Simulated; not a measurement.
A series of calculations on GeH2ClF

## 1. Relaxation

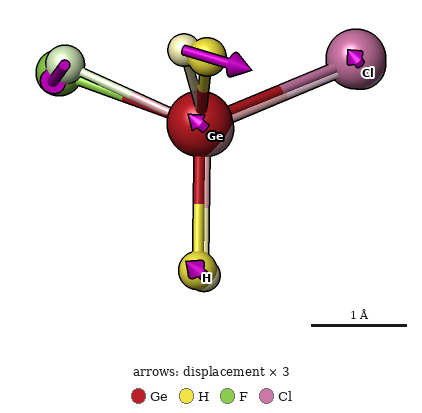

This is a relaxation of GeH$_{2}$ClF. The starting structure is drawn faded, the final one solid; purple arrows show the displacements, 3 times their true length. The two geometries are superimposed by the best rigid fit.

Style: ball-and-stick. Shown at a tilt.

The run was meant to prepare an end point of a later path (reaction) calculation, from a guessed geometry; whether the relaxed structure still is that end point isn't judged here.

Theory: RKS PBE/def2-SVP. Set-up: no spin polarisation; force threshold 0.03 eV/Å; at most 50 steps.

Question: Describe the change and its energy.

Answer: The atom that moves furthest after the best rigid fit is an H atom (0.28 Å). Largest moves by element: H 0.28 Å, F 0.27 Å, Ge 0.09 Å, Cl 0.08 Å. Some distances before and after: F–Ge 1.708 → 1.753 Å, Ge–H 1.529 → 1.544 Å. Bond angles that change, for instance: H–Ge–F 84.2° → 107.1°, H–Ge–H 124.2° → 117.3°, H–Ge–Cl 114.9° → 108.9°. The energy falls by 9.15 kcal/mol in 4 geometry steps. Largest force component: 1.8 eV/Å at the start, 0.0066 eV/Å at the end.

## 2. Relaxation

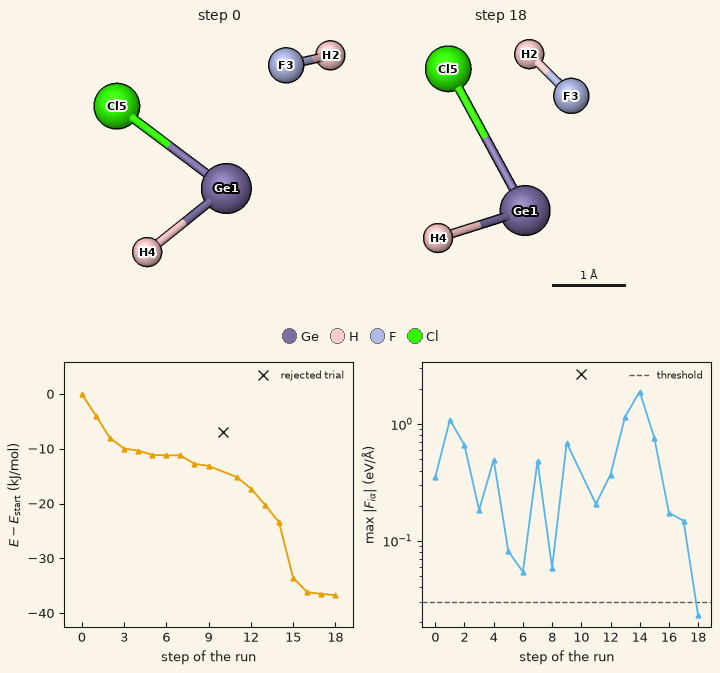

First and last geometry of a relaxation of GeH$_{2}$ClF, with the history of the run. The picture is a ball-and-stick view, seen from a free direction.

The run was meant to prepare an end point of a later path (reaction) calculation, from a guessed geometry; whether the relaxed structure still is that end point isn't judged here.

Computed with RKS PBE/def2-SVP.

Input
```yaml
crystal:
  periodic: [false, false, false]
  atoms:
    - { symbol: Ge, position_ang: [-0.779517, 0.086605, 0.259235] }
    - { symbol: H, position_ang: [1.619416, -0.238037, 1.56904] }
    - { symbol: F, position_ang: [2.025797, 0.208445, 0.857892] }
    - { symbol: H, position_ang: [-0.774115, 1.115692, -0.991849] }
    - { symbol: Cl, position_ang: [-1.09118, -1.719406, -0.986318] }
basis:
  gaussian: { orbitals: def2-SVP }
hamiltonian:
  xc: pbe
relax:
  f_tol: 0.03
  max_steps: 50
output:
  orbitals: {}
```

Command:
```bash
dft run input.yaml --threads 1 --pin off --max-ram 2048MiB --backend cpu --events-out ev --progress --plain --runs-dir out
```

Q: Did the run converge, and what did it change?

A: It converged. H2 moves most after the best rigid fit: 1.20 Å. Largest moves by element: H 1.20 Å, Cl 1.03 Å, F 0.70 Å, Ge 0.40 Å. Near-neighbour distances that change, for instance: H2–Cl5 4.009 → 2.006 Å, Ge1–F3 2.871 → 2.271 Å, Ge1–Cl5 2.216 → 2.326 Å, H2–F3 0.933 → 0.980 Å. Among the angles between lasting bonds that change: H4–Ge1–Cl5 94.8° → 92.8°. After 17 accepted moves (18 points after the start) the energy has fallen by 36.7 kJ/mol. The largest force component goes from 0.35 to 0.023 eV/Å. The line search rejected the trial step at point 10 of the run, counted from 0. Cost: 35 s on 1 thread of Arm Neoverse V1, on a shared host, peak memory 0.14 GiB.

```tsv
step	E − E(0), kJ/mol	largest force component, eV/Å	note
0	0.00	0.3519	
1	-3.95	1.0895	
2	-8.04	0.6593	
3	-9.96	0.1835	
4	-10.33	0.4967	
5	-11.11	0.0816	
6	-11.20	0.0543	
7	-11.21	0.4842	
8	-12.74	0.0590	
9	-13.15	0.6912	
10	-6.87	2.6980	rejected
11	-15.16	0.2069	
12	-17.26	0.3696	
13	-20.19	1.1579	
14	-23.40	1.8990	
15	-33.53	0.7643	
16	-36.17	0.1739	
17	-36.50	0.1488	
18	-36.71	0.0230
```

Limits of the set-up: the start holds two separate molecules, 2.8 Å apart at their closest, whose relative position is a soft coordinate and is computed without a dispersion correction.

## 3. Path

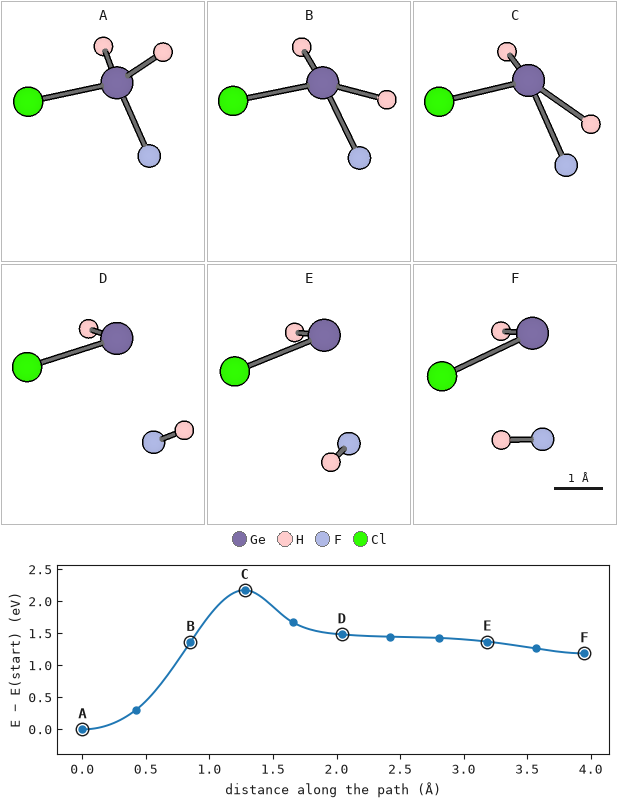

NEB run on GeH₂ClF. Images are numbered from 0 (start) to 10 (end). Frames A to F are images 0, 2, 3, 5, 8, 10. Style: ball-and-stick. Shown at a tilt.

Method: RKS PBE/def2-SVP. Settings: 9 movable images; climbing image; force threshold 0.05 eV/Å; iteration limit 60; starting path through a guess of the saddle point.

Read off the barrier and say what moves.

Answer. The highest point, image 3, lies 2.18 eV above the start and 0.99 eV above the end; the end is at +1.19 eV relative to the start. A hydrogen atom shifts from one atom to another. Breaking: Ge–H (1.54 → 2.36 Å). Forming: F–H (2.65 → 0.98 Å). The band is converged.

The run took 3.1 min on 1 thread of Arm Neoverse V1 (shared host), peak memory 0.13 GiB.
